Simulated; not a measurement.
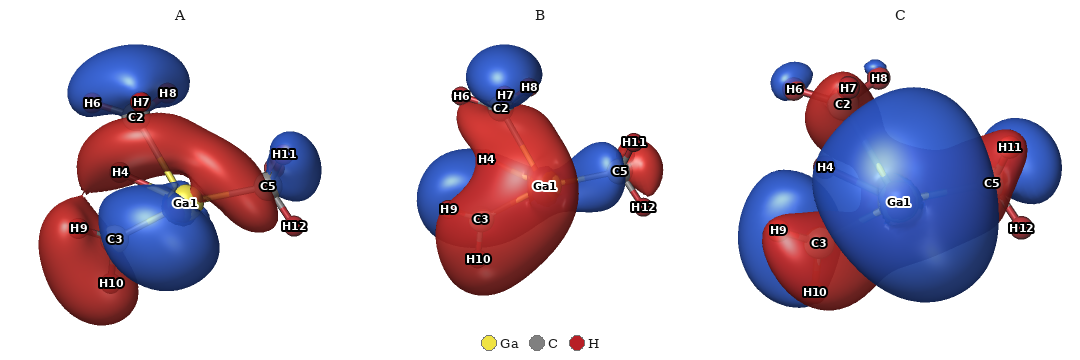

*C$_{3}$H$_{9}$Ga. Three frontier orbitals at ±0.06 Å⁻³ᐟ² (red and blue are the two phases), in no order.*

A transition-state structure; geometry: PBE0-D4/def2-TZVP.

Method: RKS PBE0-D4/def2-TZVPP.

```xyz
13

Ga   -0.4705    0.2848   -0.5074
C     1.4088   -0.6349    0.4008
C    -0.9014   -1.4416   -1.0636
H     0.2285   -1.2912    0.0001
C    -0.8307    1.9354    0.4717
H     1.8193   -1.6426    0.5282
H     2.1271   -0.0956   -0.2233
H     1.3719   -0.1755    1.3910
H    -0.1531   -1.9084   -1.7063
H    -1.9086   -1.7895   -1.2903
H     0.0090    2.6252    0.3725
H    -1.7313    2.4223    0.0944
H    -0.9691    1.7114    1.5321
```

**Which picture is the HOMO−1, the HOMO and the LUMO?**

A is the HOMO−1 (−7.65 eV). By Hirshfeld shares it lies mainly on C3 (about 35 %), Ga1 (about 25 %), C2 (about 15 %) and H10 (about 5 %). B is the HOMO (−5.49 eV). Its weight (Hirshfeld) is mainly on C3 (about 45 %), Ga1 (about 20 %), C2 (about 15 %) and H4 (about 5 %). C is the LUMO (−0.81 eV). By Hirshfeld shares it lies mainly on Ga1 (about 55 %), C3 (about 15 %) and C5 (about 10 %).

**What is the HOMO–LUMO gap?**

4.68 eV between the orbital energies.

Timing: the PBE0-D4/def2-TZVPP run behind this (13 atoms in its input) needed 2.3 s of wall time on 8 threads of Intel Xeon Platinum 8488C. Command: `dft run in.yaml --threads 8 --pin off --events-out ev --progress --plain --max-ram 19148MiB`. The host was shared, so the time is rough. The program was a development build.
